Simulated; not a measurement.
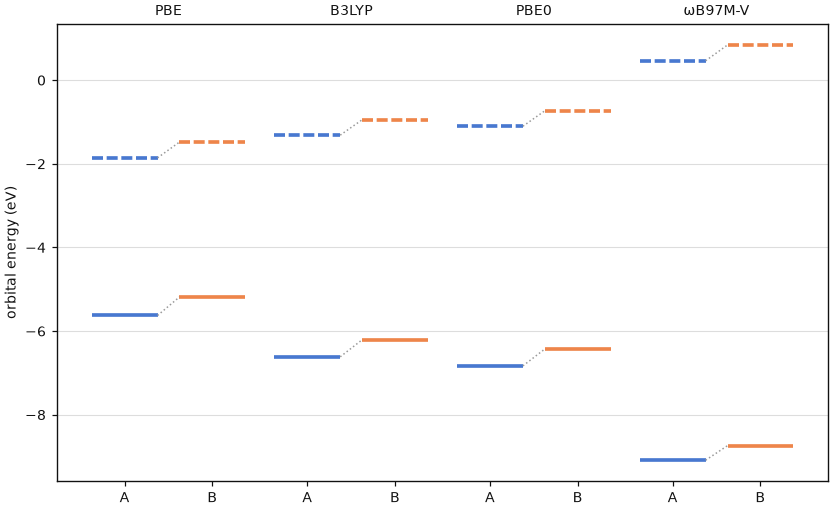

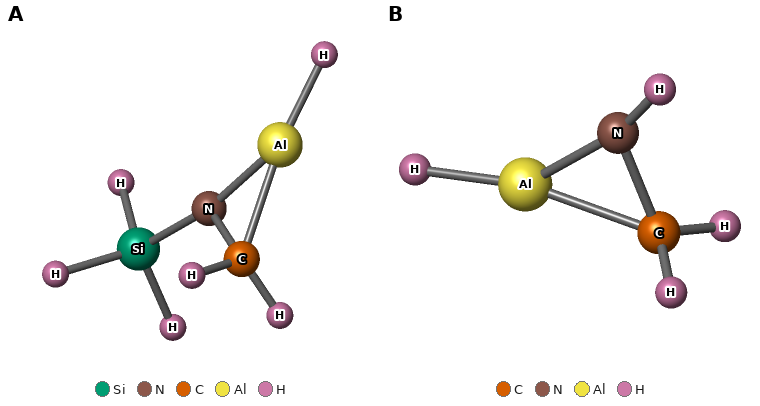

One change: A, CH₆AlNSi (SMILES [SiH3][N]1[CH2][AlH]1), becomes B, CH₄AlN (SMILES [CH2]1[NH][AlH]1). SiH₃ on N is replaced by H. HOMO (solid) and LUMO (dashed) computed in def2-TZVPP at PBE0-D4/def2-TZVP geometries, both minima by their frequencies, gas phase. Empty levels above zero depend strongly on the basis.

Q: What does the change do to HOMO and LUMO?

A: PBE: the HOMO rises by 0.44 eV, the LUMO rises by 0.38 eV, and the separation goes from 3.77 to 3.70 eV. B3LYP: the HOMO rises by 0.41 eV, the LUMO rises by 0.37 eV, and the separation goes from 5.30 to 5.26 eV. PBE0: the HOMO rises by 0.40 eV, the LUMO rises by 0.37 eV, and the separation goes from 5.73 to 5.70 eV. ωB97M-V: the HOMO rises by 0.35 eV, the LUMO rises by 0.38 eV, and the separation goes from 9.55 to 9.58 eV.

Q: Do the functionals agree on the effect?

A: They agree on the direction for both levels; the HOMO shift lies between 0.35 and 0.44 eV and the LUMO shift between 0.37 and 0.38 eV, while the separations themselves differ by up to 5.9 eV between functionals.
